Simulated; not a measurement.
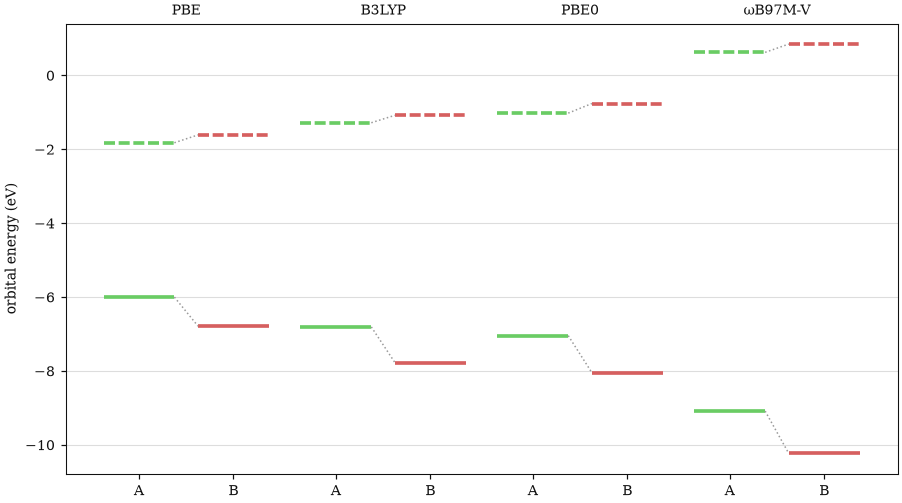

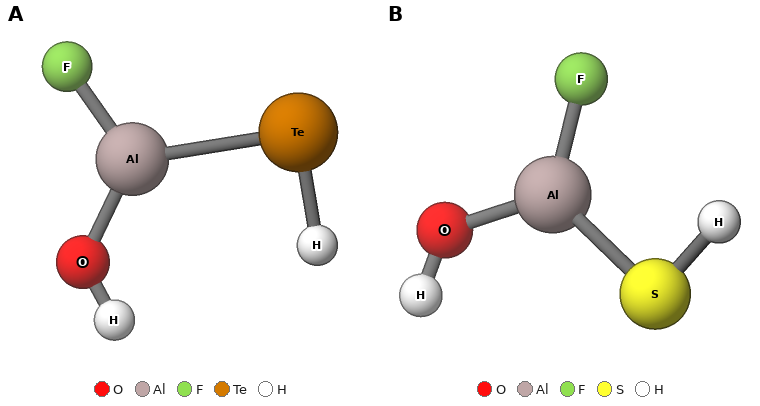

One change: A, AlH₂TeOF (SMILES [OH][Al]([F])[TeH]), becomes B, AlH₂SOF (SMILES [OH][Al]([F])[SH]). TeH on Al is replaced by SH. HOMO (solid) and LUMO (dashed) computed in def2-TZVPP at PBE0-D4/def2-TZVP geometries, both minima by their frequencies, gas phase. Empty levels above zero depend strongly on the basis.

**What does the change do to HOMO and LUMO?**

PBE: the HOMO falls by 0.79 eV, the LUMO rises by 0.21 eV, and the separation goes from 4.18 to 5.18 eV. B3LYP: the HOMO falls by 0.97 eV, the LUMO rises by 0.20 eV, and the separation goes from 5.53 to 6.69 eV. PBE0: the HOMO falls by 1.00 eV, the LUMO rises by 0.26 eV, and the separation goes from 6.02 to 7.29 eV. ωB97M-V: the HOMO falls by 1.15 eV, the LUMO rises by 0.23 eV, and the separation goes from 9.71 to 11.08 eV.

**Do the functionals agree on the effect?**

They agree on the direction for both levels; the HOMO shift lies between −1.15 and −0.79 eV and the LUMO shift between 0.20 and 0.26 eV, while the separations themselves differ by up to 5.9 eV between functionals.

Caveats: core potentials past krypton; spin-orbit coupling is left out, and with Te it can shift these values.
